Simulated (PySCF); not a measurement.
## Geometry relaxation, with input and output: GaBrCl (charge −1)

The run: geometry relaxation of GaBrCl, charge −1. Method and program: PBE0-D3(BJ)/def2-TZVPD geometry optimisation, gas phase (PySCF 2.14.0).

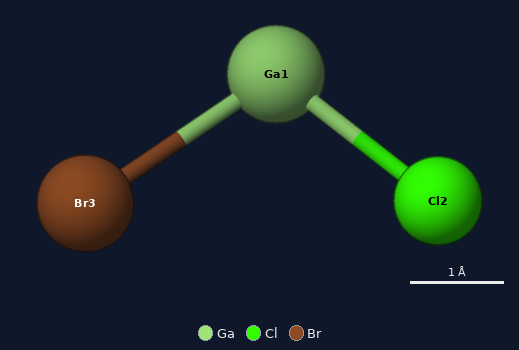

**Figure 1.** The input geometry (ball-and-stick view, seen at a tilt; atoms are numbered from 1 in the order of the input). Sticks mark near contacts. Bond lengths as drawn: Br–Ga 2.56 Å and Cl–Ga 2.37 Å.

## Input file
```
{"job": {"xc": "PBE0", "basis": "def2-TZVPD", "d3": "d3bj", "grid": 3, "kind": "geom", "shake": 0.01}, "charge": -1, "multiplicity": 1, "parts": [{"atoms": "0-1", "charge": 0, "multiplicity": 1}, {"atoms": "2-2", "charge": -1, "multiplicity": 1}]}
Ga     1.021255     0.743705     0.474081
Cl    -0.667693    -0.478092    -0.661250
Br     2.189224     1.948341    -1.464540
```

The first line tells a small driver script what to run in PySCF; the rest is the geometry in Å.

Launch command:
```bash
OMP_NUM_THREADS=1 python <driver script> task.json out
```

## What the program printed
```
step   0  E = -4958.71964659  max force = 0.001082
step   1  E = -4958.71972044  max force = 0.000571
step   2  E = -4958.71972590  max force = 0.000306
optimisation converged
```

## Trajectory as extended XYZ (Å, eV, eV/Å), 3 frames, from step=0 to step=2
```
3
Properties=species:S:1:pos:R:3:forces:R:3 step=0 energy=-134933.63447
Ga    1.0213    0.7437    0.4741   -0.0370  -0.0376   0.0556
Cl   -0.6677   -0.4781   -0.6613    0.0505   0.0443  -0.0119
Br    2.1892    1.9483   -1.4645   -0.0135  -0.0067  -0.0437
3
Properties=species:S:1:pos:R:3:forces:R:3 step=1 energy=-134933.63648
Ga    0.9854    0.4531    0.4652    0.0193  -0.0216   0.0004
Cl   -0.4300    2.1404   -0.3706   -0.0242   0.0293  -0.0030
Br    1.9905   -0.3805   -1.7474    0.0049  -0.0078   0.0026
3
Properties=species:S:1:pos:R:3:forces:R:3 step=2 energy=-134933.63663
Ga    0.9859    0.4528    0.4634    0.0104  -0.0114  -0.0019
Cl   -0.4325    2.1438   -0.3684   -0.0121   0.0157  -0.0008
Br    1.9925   -0.3836   -1.7478    0.0017  -0.0043   0.0027
```

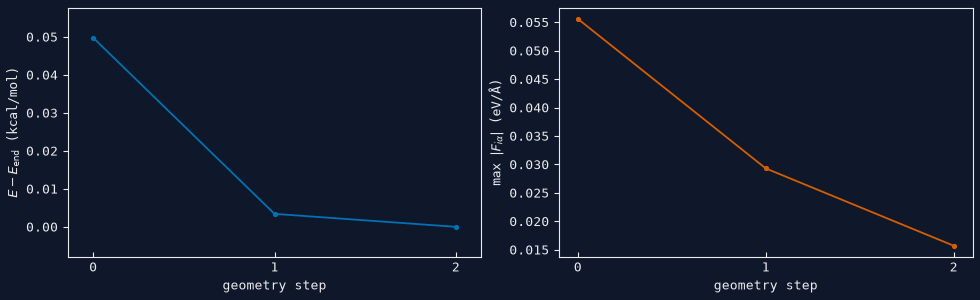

**Figure 2.** Progress of the relaxation, step by step (steps are counted from 0).

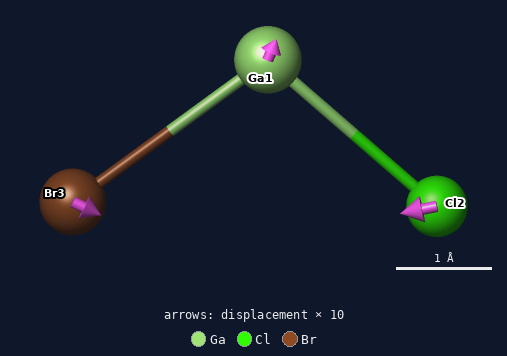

**Figure 3.** The starting structure with the displacements as pink arrows, magnified 10 times (ball-and-stick view, seen at a tilt). The two geometries are laid on each other by the best rigid fit. The energy falls by 0.05 kcal/mol in 2 geometry steps. Largest force component: 0.056 eV/Å at the start, 0.016 eV/Å at the end. Cl2 moves most after the best rigid fit: 0.040 Å. By element the largest moves are Cl 0.040 Å, Br 0.033 Å, Ga 0.024 Å. Distances before and after: Ga1–Cl2 2.374 → 2.359 Å, Ga1–Br3 2.564 → 2.569 Å. Among the angles that change: Cl2–Ga1–Br3 101.8° → 99.5°. (Atoms are counted from 1 in the order of the input.)

## Results in brief

- outcome: converged
- total energy: −4958.719726 hartree
- point group: Cs
- hardware: 1 CPU thread, shared host
- wall time: 52 s
- peak memory: 0.61 GiB

Hardware: one thread of Arm Neoverse N1. The machine was shared with other jobs.
